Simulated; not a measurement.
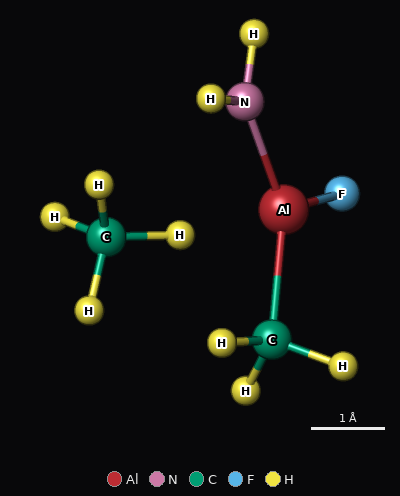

Fig. 1: The structure as given in the input (ball-and-stick view, seen at a tilt). Sticks mark near contacts. Bond lengths as drawn: Al–C 1.94 Å, Al–F 1.70 Å, Al–N 1.77 Å, C–H 1.10 Å and H–N 1.01 Å.

## Nudged elastic band of C$_{2}$H$_{9}$AlFN

System: C$_{2}$H$_{9}$AlFN.
Method: RKS CAM-B3LYP-D4/cc-pVDZ.

It belongs to a series of runs on one base structure; here: band between the two ends.

The input:
```yaml
crystal:
  periodic: [false, false, false]
  atoms:
    - { symbol: Al, position_ang: [-0.87927, 0.316336, -0.601496] }
    - { symbol: "N", position_ang: [0.025392, 1.306071, -1.762261] }
    - { symbol: C, position_ang: [-1.002836, -1.617571, -0.627952] }
    - { symbol: F, position_ang: [-1.776276, 1.183493, 0.548442] }
    - { symbol: H, position_ang: [1.548705, 0.658334, 0.727451] }
    - { symbol: C, position_ang: [1.220502, 0.314469, 1.720298] }
    - { symbol: H, position_ang: [0.585035, 0.944077, -2.52676] }
    - { symbol: H, position_ang: [0.049391, 2.320524, -1.758371] }
    - { symbol: H, position_ang: [-0.250752, -2.078322, -1.286944] }
    - { symbol: H, position_ang: [-0.876232, -2.034541, 0.383433] }
    - { symbol: H, position_ang: [-1.997443, -1.933398, -0.984228] }
    - { symbol: H, position_ang: [1.284309, -0.780719, 1.775266] }
    - { symbol: H, position_ang: [1.880347, 0.757698, 2.47846] }
    - { symbol: H, position_ang: [0.18913, 0.643649, 1.914765] }
basis:
  gaussian: { orbitals: cc-pVDZ }
hamiltonian:
  xc: cam_b3lyp
  dispersion: d4
neb:
  order_check: false
  images: 5
  f_tol: 0.05
  max_iterations: 60
  final_atoms:
    - { symbol: Al, position_ang: [-0.46442908, 0.12483149, 0.28456356] }
    - { symbol: "N", position_ang: [0.53198613, 1.12634745, -1.25227098] }
    - { symbol: C, position_ang: [-1.04719719, -1.54520025, -0.57437953] }
    - { symbol: F, position_ang: [-1.6650307, 1.35828713, 0.35439061] }
    - { symbol: H, position_ang: [1.47436428, 1.44150746, -1.01521446] }
    - { symbol: C, position_ang: [0.83602315, 0.15652701, 1.75889722] }
    - { symbol: H, position_ang: [0.58249046, 0.61320423, -2.13397331] }
    - { symbol: H, position_ang: [-0.04438832, 1.95834197, -1.40800408] }
    - { symbol: H, position_ang: [-0.1939098, -2.17045144, -0.89447145] }
    - { symbol: H, position_ang: [-1.64313405, -2.16608891, 0.11714807] }
    - { symbol: H, position_ang: [-1.67945298, -1.36699682, -1.46168402] }
    - { symbol: H, position_ang: [1.74490844, -0.42815854, 1.52807579] }
    - { symbol: H, position_ang: [1.1570153, 1.18030771, 2.01889893] }
    - { symbol: H, position_ang: [0.41075635, -0.2823585, 2.67812665] }
  initial_path:
    images:
      - { positions_ang: [[-0.87927, 0.316336, -0.601496], [0.025392, 1.306071, -1.762261], [-1.002836, -1.617571, -0.627952], [-1.776276, 1.183493, 0.548442], [1.548705, 0.658334, 0.727451], [1.220502, 0.314469, 1.720298], [0.585035, 0.944077, -2.52676], [0.049391, 2.320524, -1.758371], [-0.250752, -2.078322, -1.286944], [-0.876232, -2.034541, 0.383433], [-1.997443, -1.933398, -0.984228], [1.284309, -0.780719, 1.775266], [1.880347, 0.757698, 2.47846], [0.18913, 0.643649, 1.914765]] }
      - { positions_ang: [[-0.86190669, 0.24910058, -0.40963384], [0.21908686, 1.31110087, -1.59019363], [-1.07596765, -1.66698506, -0.58273068], [-1.83182539, 1.18691234, 0.54762147], [1.32011703, 0.74690874, 0.49010619], [1.1533286, 0.34056318, 1.581079], [0.80486674, 0.95873713, -2.33629794], [0.1877781, 2.3179829, -1.62920557], [-0.30711911, -2.11679174, -1.22344168], [-1.02716329, -2.1584907, 0.38464946], [-2.04771361, -1.91205343, -1.01149802], [1.50310871, -0.57541776, 1.56250308], [1.67805827, 0.94898641, 2.25109045], [0.28535342, 0.36954654, 1.96605471]] }
      - { positions_ang: [[-0.84454338, 0.18186516, -0.21777168], [0.41278173, 1.31613074, -1.41812626], [-1.1490993, -1.71639912, -0.53750936], [-1.88737479, 1.19033167, 0.54680094], [1.09152905, 0.83548348, 0.25276137], [1.0861552, 0.36665735, 1.44186], [1.02469849, 0.97339726, -2.14583587], [0.32616521, 2.3154418, -1.50004014], [-0.36348622, -2.15526147, -1.15993936], [-1.17809457, -2.2824404, 0.38586592], [-2.09798421, -1.89070886, -1.03876803], [1.72190841, -0.37011653, 1.34974015], [1.47576954, 1.14027482, 2.02372091], [0.38157683, 0.09544409, 2.01734441]] }
      - { positions_ang: [[-0.82718007, 0.11462975, -0.02590953], [0.60647659, 1.32116061, -1.24605889], [-1.22223095, -1.76581317, -0.49228804], [-1.94292418, 1.19375101, 0.54598041], [0.86294108, 0.92405822, 0.01541656], [1.0189818, 0.39275153, 1.30264101], [1.24453023, 0.98805739, -1.95537381], [0.46455231, 2.3129007, -1.3708747], [-0.41985333, -2.19373121, -1.09643704], [-1.32902586, -2.4063901, 0.38708238], [-2.14825482, -1.86936429, -1.06603805], [1.94070812, -0.16481529, 1.13697723], [1.27348082, 1.33156323, 1.79635136], [0.47780025, -0.17865837, 2.06863412]] }
      - { positions_ang: [[-0.70626307, 0.11803033, 0.0775815], [0.58164644, 1.25622289, -1.24812959], [-1.16388636, -1.69227553, -0.51965187], [-1.85029302, 1.24859638, 0.48211715], [1.06674881, 1.0965413, -0.32812711], [0.95799558, 0.31401002, 1.45472641], [1.02385031, 0.86310634, -2.01490697], [0.29490544, 2.19471446, -1.38325116], [-0.34453882, -2.18597129, -1.02911518], [-1.43372859, -2.3262897, 0.29710428], [-1.99198754, -1.70190847, -1.19792004], [1.87544156, -0.25259638, 1.26734342], [1.23465898, 1.28114472, 1.87053388], [0.45545228, -0.21322508, 2.27179829]] }
      - { positions_ang: [[-0.58534607, 0.12143091, 0.18107253], [0.55681628, 1.19128517, -1.25020029], [-1.10554178, -1.61873789, -0.5470157], [-1.75766186, 1.30344176, 0.41825388], [1.27055654, 1.26902438, -0.67167078], [0.89700937, 0.23526851, 1.60681182], [0.80317039, 0.73815528, -2.07444014], [0.12525856, 2.07652821, -1.39562762], [-0.26922431, -2.17821137, -0.96179331], [-1.53843132, -2.24618931, 0.20712617], [-1.83572026, -1.53445264, -1.32980203], [1.810175, -0.34037746, 1.3977096], [1.19583714, 1.23072621, 1.94471641], [0.43310431, -0.24779179, 2.47496247]] }
      - { positions_ang: [[-0.46442908, 0.12483149, 0.28456356], [0.53198613, 1.12634745, -1.25227098], [-1.04719719, -1.54520025, -0.57437953], [-1.6650307, 1.35828713, 0.35439061], [1.47436428, 1.44150746, -1.01521446], [0.83602315, 0.15652701, 1.75889722], [0.58249046, 0.61320423, -2.13397331], [-0.04438832, 1.95834197, -1.40800408], [-0.1939098, -2.17045144, -0.89447145], [-1.64313405, -2.16608891, 0.11714807], [-1.67945298, -1.36699682, -1.46168402], [1.74490844, -0.42815854, 1.52807579], [1.1570153, 1.18030771, 2.01889893], [0.41075635, -0.2823585, 2.67812665]] }
```

Hardware: 4 threads of Arm Neoverse N1, 16 GiB of memory available, shared host.

Launched with:
```bash
dft run input.yaml --threads 4 --pin off --max-ram 5120MiB --backend cpu --events-out ev --progress --plain --runs-dir out
```

Output:
```
Engine: dft, aarch64-unknown-linux-gnu
Functional definition: CAM-B3LYP
  parameter alpha = 0.19
  parameter beta = 0.46
  parameter omega = 0.33/bohr
  parameter ac = 0.81
  exchange = (1 - alpha - beta)*b88_x + beta*b88_x_sr(omega) + alpha*exact_x + beta*exact_x_lr(omega)
  correlation = (1 - ac)*vwn5_c + ac*lyp_c
1266 factors; integrals over basis functions are off by at most 4.2e-4 eV
447 factors; integrals over basis functions are off by at most 6.3e-7 eV
mean field evaluation 1: about -13014.4624 eV, gradient 7.3e1 eV
mean field evaluation 2: about -13013.1762 eV, gradient 7.8e1 eV
mean field evaluation 4: about -13025.3853 eV, gradient 1.9e0 eV
mean field evaluation 8: about -13025.4193 eV, gradient 2.1e-1 eV
mean field evaluation 16: about -13025.4193 eV, gradient 1.4e-5 eV
mean field -13025.41934224 eV, -478.6753318811 hartree, gradient 1.4e-5 eV, S^2 0.000000; 0 other end points of the search recorded, 0 dependent functions left out
the calculation of the forces begins
reference -13025.41948172 eV, -478.6753370068 hartree; 25, 25 occupied and 94, 94 virtual orbitals, 1266 factors
1266 factors; integrals over basis functions are off by at most 9.2e-4 eV
447 factors; integrals over basis functions are off by at most 4.9e-7 eV
mean field evaluation 32: about -13025.6649 eV, gradient 1.1e-5 eV
mean field -13025.66488604 eV, -478.6843554491 hartree, gradient 1.1e-5 eV, S^2 0.000000; 0 other end points of the search recorded, 0 dependent functions left out
[... from here on the field's lines of each further geometry are left out, up to the last ...]
NEB iter   1: max|band force component| = 7.465e0 eV/Å  barrier→ = 2.4097 eV  barrier← = 2.6654 eV  Δτ_max = 0.2000 Å  (185 SCF iters)
NEB iter   2: max|band force component| = 1.832e0 eV/Å  barrier→ = 1.4070 eV  barrier← = 1.6627 eV  Δτ_max = 0.2000 Å  (149 SCF iters)
NEB iter   3: max|band force component| = 3.584e0 eV/Å  barrier→ = 1.5652 eV  barrier← = 1.8209 eV  Δτ_max = 0.0997 Å  (148 SCF iters)
NEB iter   4: max|band force component| = 6.849e-1 eV/Å  barrier→ = 1.2326 eV  barrier← = 1.4883 eV  Δτ_max = 0.0637 Å  (144 SCF iters)
NEB iter   5: max|band force component| = 5.905e-1 eV/Å  barrier→ = 1.1546 eV  barrier← = 1.4103 eV  Δτ_max = 0.2000 Å  (146 SCF iters)
NEB iter   6: max|band force component| = 1.914e0 eV/Å  barrier→ = 0.9692 eV  barrier← = 1.2249 eV  Δτ_max = 0.1002 Å  (147 SCF iters)
NEB iter   7: max|band force component| = 1.191e0 eV/Å  barrier→ = 0.7776 eV  barrier← = 1.0333 eV  CI = image 3  Δτ_max = 0.1954 Å  (147 SCF iters)
NEB iter   8: max|band force component| = 7.409e-1 eV/Å  barrier→ = 1.3341 eV  barrier← = 1.5898 eV  CI = image 3  Δτ_max = 0.1955 Å  (150 SCF iters)
NEB iter   9: max|band force component| = 1.808e0 eV/Å  barrier→ = 1.2877 eV  barrier← = 1.5434 eV  CI = image 3  Δτ_max = 0.0994 Å  (150 SCF iters)
NEB iter  10: max|band force component| = 3.510e-1 eV/Å  barrier→ = 1.2977 eV  barrier← = 1.5534 eV  CI = image 3  Δτ_max = 0.0608 Å  (144 SCF iters)
NEB iter  11: max|band force component| = 1.296e-1 eV/Å  barrier→ = 1.2932 eV  barrier← = 1.5489 eV  CI = image 3  Δτ_max = 0.0194 Å  (142 SCF iters)
NEB iter  12: max|band force component| = 1.060e-1 eV/Å  barrier→ = 1.2910 eV  barrier← = 1.5467 eV  CI = image 3  Δτ_max = 0.0223 Å  (128 SCF iters)
the calculation of the forces begins
reference -13025.60806781 eV, -478.6822674179 hartree; 25, 25 occupied and 94, 94 virtual orbitals, 1266 factors
1267 factors; integrals over basis functions are off by at most 1.1e-3 eV
447 factors; integrals over basis functions are off by at most 5.1e-7 eV
mean field evaluation 608: about -13024.1153 eV, gradient 3.3e-1 eV
mean field -13024.11556221 eV, -478.6274188486 hartree, gradient 9.2e-6 eV, S^2 0.000000; 1 other end points of the search recorded, 0 dependent functions left out
the calculation of the forces begins
reference -13024.11569697 eV, -478.6274238010 hartree; 25, 25 occupied and 94, 94 virtual orbitals, 1267 factors
NEB iter  13: max|band force component| = 2.260e-2 eV/Å  barrier→ = 1.2897 eV  barrier← = 1.5454 eV  CI = image 3  Δτ_max = 0.0000 Å  (271 SCF iters)
```

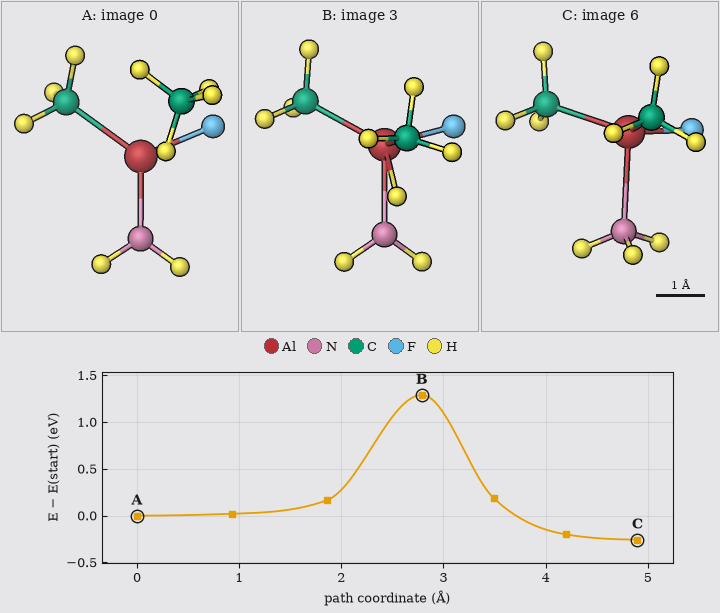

Fig. 2: Images of the last band (counted from 0; ball-and-stick, seen at a tilt) above the energy along the path; the line is a cubic interpolation that uses the forces. The highest image is number 3, 1.290 eV above the start and 1.545 eV above the end (the climbing image); the end lies 0.256 eV below the start. The path is 4.90 Å long. The band converged in 13 iterations.

```
Total energy: -13024.32810985 eV, -478.6352298301 hartree
Atom 0 at    -0.677203     0.190721    -0.061045 Å, force    -0.003159    -0.007050    -0.007445 eV/Å
Atom 1 at     0.462441     1.229439    -1.201108 Å, force    -0.022050     0.010918    -0.021825 eV/Å
Atom 2 at    -1.084331    -1.656156    -0.500393 Å, force     0.001970     0.000194     0.001455 eV/Å
Atom 3 at    -1.865775     1.217036     0.589882 Å, force    -0.002423     0.003356     0.004061 eV/Å
Atom 4 at     0.993100     0.918329     0.002064 Å, force     0.016420     0.015417     0.003120 eV/Å
Atom 5 at     1.020140     0.349485     1.296506 Å, force     0.026429    -0.000471    -0.000482 eV/Å
Atom 6 at     0.902495     0.861710    -2.044234 Å, force    -0.000766    -0.004059     0.017634 eV/Å
Atom 7 at     0.253255     2.218709    -1.340461 Å, force     0.005727    -0.013426     0.010142 eV/Å
Atom 8 at    -0.216066    -2.184482    -0.927312 Å, force     0.000777    -0.000968     0.002137 eV/Å
Atom 9 at    -1.409796    -2.219257     0.389313 Å, force    -0.002233     0.000149    -0.000390 eV/Å
Atom 10 at    -1.902298    -1.712684    -1.237740 Å, force     0.003520     0.000458    -0.001384 eV/Å
Atom 11 at     1.862006    -0.356039     1.219254 Å, force    -0.008635    -0.003225     0.000843 eV/Å
Atom 12 at     1.359712     1.260482     1.813973 Å, force    -0.004524    -0.005214    -0.002981 eV/Å
Atom 13 at     0.302322    -0.117194     2.001405 Å, force    -0.011054     0.003920    -0.004885 eV/Å
Dipole moment:     0.535589    -0.044216    -0.361601 e Å
this run last wrote the band of iteration 13 to [file]
```

The last band as extended XYZ (Å, eV, eV/Å):
```
14
Properties=species:S:1:pos:R:3:forces:R:3 image=0 energy=-13025.61771
Al   -0.8793    0.3163   -0.6015   -0.0118   0.0060   0.0108
N     0.0254    1.3061   -1.7623   -0.0021   0.0028   0.0073
C    -1.0028   -1.6176   -0.6280   -0.0029   0.0018   0.0020
F    -1.7763    1.1835    0.5484    0.0139  -0.0090  -0.0131
H     1.5487    0.6583    0.7275   -0.0010  -0.0015   0.0055
C     1.2205    0.3145    1.7203    0.0015   0.0133   0.0028
H     0.5850    0.9441   -2.5268   -0.0001   0.0006   0.0012
H     0.0494    2.3205   -1.7584    0.0002  -0.0047  -0.0030
H    -0.2508   -2.0783   -1.2869    0.0004   0.0004   0.0007
H    -0.8762   -2.0345    0.3834   -0.0007   0.0016  -0.0037
H    -1.9974   -1.9334   -0.9842    0.0047   0.0000   0.0009
H     1.2843   -0.7807    1.7753   -0.0047  -0.0018  -0.0010
H     1.8803    0.7577    2.4785   -0.0023  -0.0036  -0.0062
H     0.1891    0.6436    1.9148    0.0049  -0.0058  -0.0041
14
Properties=species:S:1:pos:R:3:forces:R:3 image=1 energy=-13025.59807
Al   -0.9043    0.3145   -0.5595   -0.0148  -0.0023  -0.0232
N     0.0753    1.2860   -1.6765   -0.0036   0.0013  -0.0061
C    -1.0875   -1.6142   -0.6082    0.0070   0.0004   0.0002
F    -1.8357    1.1997    0.5441    0.0019   0.0017   0.0067
H     1.4003    0.7413    0.6314    0.0124  -0.0012   0.0095
C     1.2702    0.3212    1.6400    0.0078   0.0012   0.0043
H     0.6773    0.9132   -2.4026   -0.0071   0.0034  -0.0107
H     0.1320    2.2988   -1.6575   -0.0050   0.0033  -0.0092
H    -0.2134   -2.1094   -1.0592    0.0016   0.0003  -0.0031
H    -1.2334   -2.0252    0.4026    0.0083   0.0008   0.0013
H    -1.9709   -1.8984   -1.2042    0.0003  -0.0013   0.0038
H     1.7569   -0.6614    1.6956   -0.0124  -0.0106   0.0103
H     1.7297    1.0084    2.3627    0.0092  -0.0091   0.0115
H     0.2034    0.2257    1.8913   -0.0055   0.0121   0.0049
14
Properties=species:S:1:pos:R:3:forces:R:3 image=2 energy=-13025.45316
Al   -0.8459    0.2812   -0.4069   -0.0971   0.0427  -0.1782
N     0.1785    1.2451   -1.5066   -0.1514   0.0156  -0.1630
C    -1.1105   -1.6331   -0.5468   -0.0076   0.0074  -0.0205
F    -1.8401    1.2066    0.6054    0.0135  -0.0138   0.0161
H     1.1283    0.7675    0.4287    0.0672  -0.0716   0.2173
C     1.2049    0.3607    1.4521    0.1024   0.0114   0.0735
H     0.8566    0.8736   -2.1624   -0.0364   0.0085  -0.0645
H     0.2547    2.2555   -1.4535   -0.0153   0.0202  -0.0583
H    -0.2241   -2.1577   -0.9370    0.0034   0.0121  -0.0021
H    -1.4027   -2.1087    0.4019    0.0140   0.0516   0.0126
H    -1.9320   -1.8081   -1.2623   -0.0096  -0.0575  -0.0061
H     1.9728   -0.4218    1.4461    0.0611  -0.0289   0.1108
H     1.4935    1.1994    2.0962    0.0693  -0.0284   0.1415
H     0.2660   -0.0602    1.8452   -0.0135   0.0308  -0.0792
14
Properties=species:S:1:pos:R:3:forces:R:3 image=3 energy=-13024.32798
Al   -0.6772    0.1907   -0.0610   -0.0032  -0.0070  -0.0074
N     0.4624    1.2294   -1.2011   -0.0221   0.0109  -0.0218
C    -1.0843   -1.6562   -0.5004    0.0020   0.0002   0.0015
F    -1.8658    1.2170    0.5899   -0.0024   0.0034   0.0041
H     0.9931    0.9183    0.0021    0.0164   0.0154   0.0031
C     1.0201    0.3495    1.2965    0.0264  -0.0005  -0.0005
H     0.9025    0.8617   -2.0442   -0.0008  -0.0041   0.0176
H     0.2533    2.2187   -1.3405    0.0057  -0.0134   0.0101
H    -0.2161   -2.1845   -0.9273    0.0008  -0.0010   0.0021
H    -1.4098   -2.2193    0.3893   -0.0022   0.0001  -0.0004
H    -1.9023   -1.7127   -1.2377    0.0035   0.0005  -0.0014
H     1.8620   -0.3560    1.2193   -0.0086  -0.0032   0.0008
H     1.3597    1.2605    1.8140   -0.0045  -0.0052  -0.0030
H     0.3023   -0.1172    2.0014   -0.0111   0.0039  -0.0049
14
Properties=species:S:1:pos:R:3:forces:R:3 image=4 energy=-13025.43072
Al   -0.6223    0.1392    0.1187    0.0856  -0.0902   0.3068
N     0.5150    1.2285   -1.1874    0.0352   0.0086   0.0122
C    -1.1024   -1.6435   -0.5179   -0.0160   0.0100  -0.0226
F    -1.8684    1.2501    0.4940   -0.0085   0.0244  -0.1233
H     1.1837    1.1756   -0.4020    0.3105   0.4308  -0.6537
C     0.8824    0.2423    1.4273   -0.2035  -0.1582   0.1884
H     0.9260    0.8449   -2.0380    0.0003  -0.0105   0.0027
H     0.2555    2.2035   -1.3430   -0.0430  -0.0137   0.0049
H    -0.2325   -2.1831   -0.9312   -0.0111   0.0042  -0.0095
H    -1.4400   -2.2251    0.3588   -0.0168  -0.0288  -0.0382
H    -1.9124   -1.6827   -1.2623   -0.0100   0.0283  -0.0202
H     1.7708   -0.3852    1.2205   -0.1296  -0.0314  -0.0259
H     1.2534    1.2324    1.7584   -0.1604  -0.0399  -0.1023
H     0.3911   -0.1969    2.3042    0.1673  -0.1338   0.4806
14
Properties=species:S:1:pos:R:3:forces:R:3 image=5 energy=-13025.81755
Al   -0.5522    0.1162    0.2147    0.0185  -0.0036   0.0329
N     0.5560    1.1857   -1.1927    0.0080  -0.0076  -0.0044
C    -1.0937   -1.6103   -0.5431    0.0031   0.0077  -0.0070
F    -1.7854    1.3048    0.3555    0.0270   0.0083  -0.0351
H     1.4330    1.3875   -0.7084    0.0699   0.0664  -0.0941
C     0.8261    0.1791    1.6156   -0.0134  -0.0180   0.0532
H     0.7870    0.7619   -2.0924   -0.0511  -0.0212  -0.0168
H     0.0983    2.0831   -1.3725   -0.0583  -0.0349  -0.0057
H    -0.2404   -2.1741   -0.9601    0.0009   0.0035  -0.0103
H    -1.5034   -2.2363    0.2699   -0.0119  -0.0070  -0.0242
H    -1.8719   -1.5524   -1.3211    0.0125   0.0351  -0.0132
H     1.7178   -0.4116    1.3337   -0.0115  -0.0060   0.0270
H     1.1676    1.2070    1.8349   -0.0223  -0.0078   0.0207
H     0.4613   -0.2405    2.5662    0.0287  -0.0151   0.0769
14
Properties=species:S:1:pos:R:3:forces:R:3 image=6 energy=-13025.87342
Al   -0.4644    0.1248    0.2846    0.0237  -0.0182  -0.0059
N     0.5320    1.1263   -1.2523   -0.0094  -0.0109   0.0240
C    -1.0472   -1.5452   -0.5744    0.0061   0.0023   0.0165
F    -1.6650    1.3583    0.3544   -0.0119  -0.0024   0.0109
H     1.4744    1.4415   -1.0152    0.0025   0.0037  -0.0075
C     0.8360    0.1565    1.7589   -0.0103  -0.0112  -0.0085
H     0.5825    0.6132   -2.1340    0.0038   0.0048  -0.0119
H    -0.0444    1.9583   -1.4080    0.0059  -0.0023  -0.0044
H    -0.1939   -2.1705   -0.8945   -0.0106   0.0047   0.0040
H    -1.6431   -2.1661    0.1171    0.0045   0.0124  -0.0145
H    -1.6795   -1.3670   -1.4617    0.0077   0.0070   0.0100
H     1.7449   -0.4282    1.5281   -0.0079   0.0052   0.0039
H     1.1570    1.1803    2.0189   -0.0084  -0.0048  -0.0086
H     0.4108   -0.2824    2.6781    0.0043   0.0096  -0.0079
```

Summary:

| quantity | value |
| --- | --- |
| outcome | converged |
| highest image above the start | 1.290 eV |
| highest image above the end | 1.545 eV |
| wall time | 4.2 min (CPU time 16 min) |
| peak memory | 0.35 GiB |

Whether the highest image is a saddle point, and of what order, was not checked.
